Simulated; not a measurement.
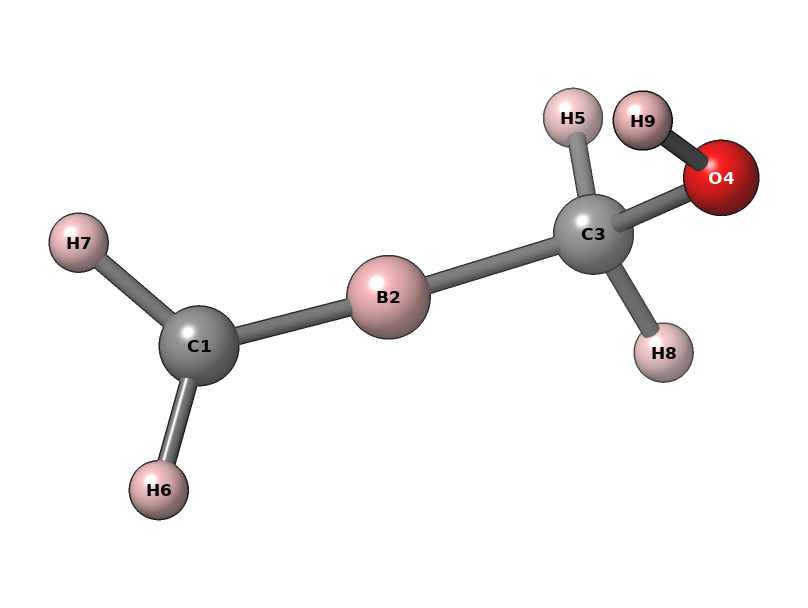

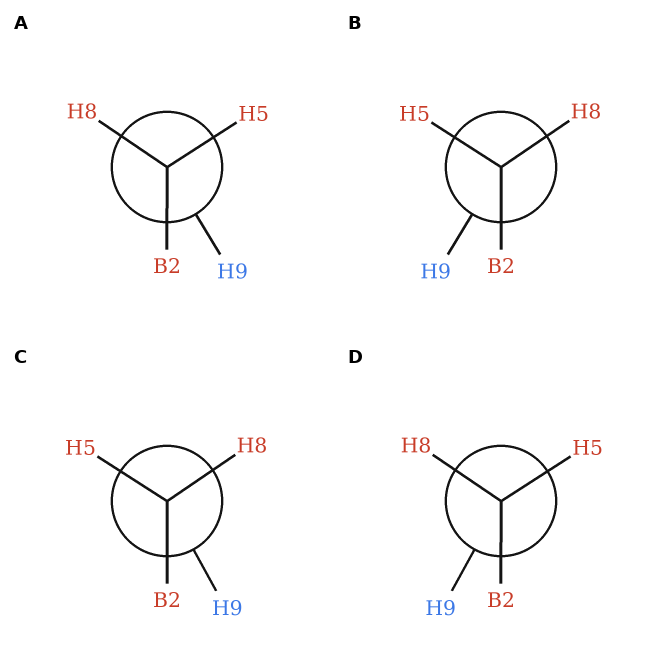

Atoms fade into the background with distance from the viewer. Bonds that would overlap in a projection are set slightly apart. The computed structure is the end point of a PBE-D4/def2-SVP optimisation. No frequency run is at hand to confirm it as a minimum.

> Which Newman projection shows the view along C3–O4, with C3 in front?

A. The torsion angle B2–C3–O4–H9 is −31°, synclinal (gauche).

Time and hardware: the run behind this (9 atoms in its input) took 17 s of wall time on 2 threads of Intel Xeon 6975P-C. The host was shared, so the time is rough. The program was a development build.
